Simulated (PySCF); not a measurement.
## Electronic structure of C6H9BO2 (SMILES [BH2-]1OC=C(C2CC2)C=[O+]1) in real space

| atom | x (Å) | y (Å) | z (Å) |
| --- | --- | --- | --- |
| B | 5.4094 | 0.5745 | -0.4343 |
| O | 4.5856 | -0.2544 | 0.5606 |
| C | 3.3320 | -0.1464 | 0.6955 |
| C | 2.5119 | 0.7106 | -0.0435 |
| C | 1.0446 | 0.7606 | 0.1921 |
| C | 0.2567 | 2.0364 | 0.0658 |
| C | 0.0596 | 0.9384 | -0.9321 |
| C | 3.1758 | 1.4763 | -1.0073 |
| O | 4.4226 | 1.4491 | -1.2231 |
| H | 5.9534 | -0.1860 | -1.2129 |
| H | 6.1513 | 1.3073 | 0.1951 |
| H | 2.8866 | -0.7998 | 1.4631 |
| H | 0.7259 | 0.0877 | 0.9948 |
| H | -0.5338 | 2.2310 | 0.7952 |
| H | 0.7970 | 2.9343 | -0.2500 |
| H | -0.8691 | 0.3627 | -0.9018 |
| H | 0.4632 | 1.0737 | -1.9403 |
| H | 2.6135 | 2.1673 | -1.6554 |

Geometry: PBE0-D3(BJ)/def2-SVP.

Level of theory: PBE0/pcSseg-1, SCF density, gas phase, non-relativistic in PySCF.

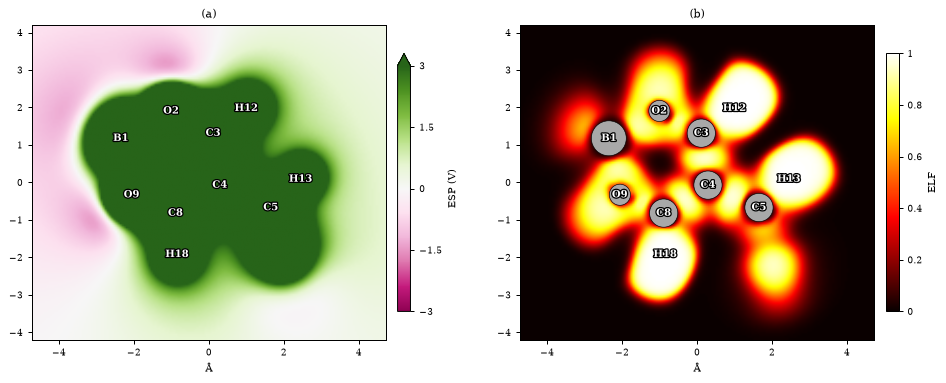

Figure 1. (a) electrostatic potential; (b) electron localisation function on the plane of atoms C3, C4 and C8. Grey discs cover the atomic cores in the ELF map.

Describe what can be read from this map.

Answer. The plane passes through B, O, C and H nuclei. C–O (1.27 Å): the ELF peaks at about 0.90 between the atoms, as expected for a polar covalent bond. C–C (1.40 Å): the ELF peaks at about 0.95 between the atoms (a covalent bond). B–O (1.53 Å): the ELF peaks at about 0.90 between the atoms; a polar covalent bond. C–H (1.10 Å): the ELF climbs to about 1 towards the hydrogen, as it does in any bond to H; a covalent bond by its length. C–C (1.49 Å): the ELF peaks at about 0.95 between the atoms: a shared electron pair. The ELF also peaks beside O9 and O2, away from the bonds: lone-pair regions. In this plane, outside the dense part of the molecule, the potential is most negative (−1.4 V) near O2.

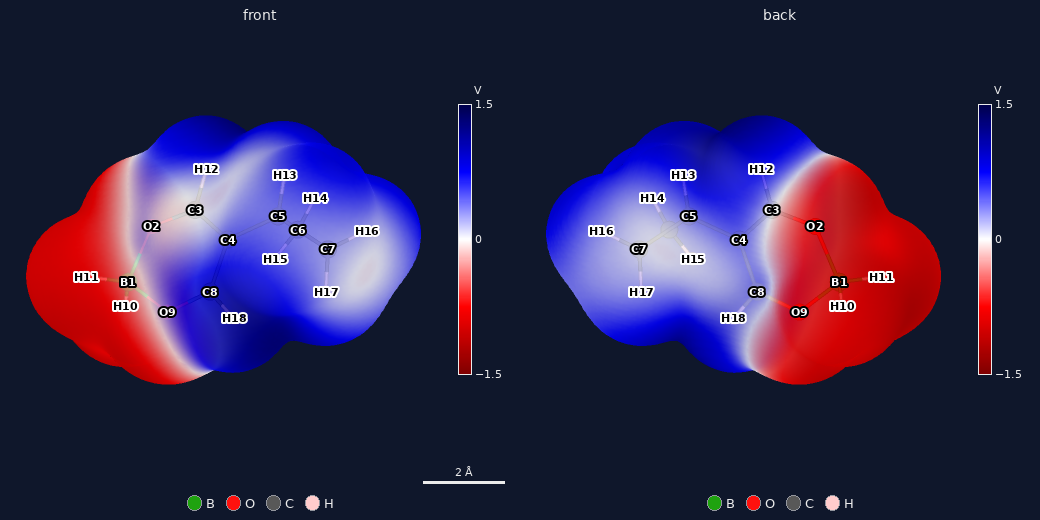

Figure 2. The molecular electrostatic potential painted on the density surface at 0.001 e/bohr³, seen from the front and from behind; the colour scale runs from red (negative) to blue (positive).

Where is the surface potential most negative and most positive?

Answer. The most negative region (about −1.2 V) lies over H10, the most positive (about +1.3 V) over H12 and H18.

How polar is the molecule by this calculation?

Answer. Its dipole moment is 5.15 D.

Cost: the PBE0/pcSseg-1 NMR shielding run behind this (18 atoms in its input) needed 2.1 min (wall time) on one thread of Intel Xeon at 2.5 GHz, with a peak memory of 0.92 GiB. The host was shared with other jobs.
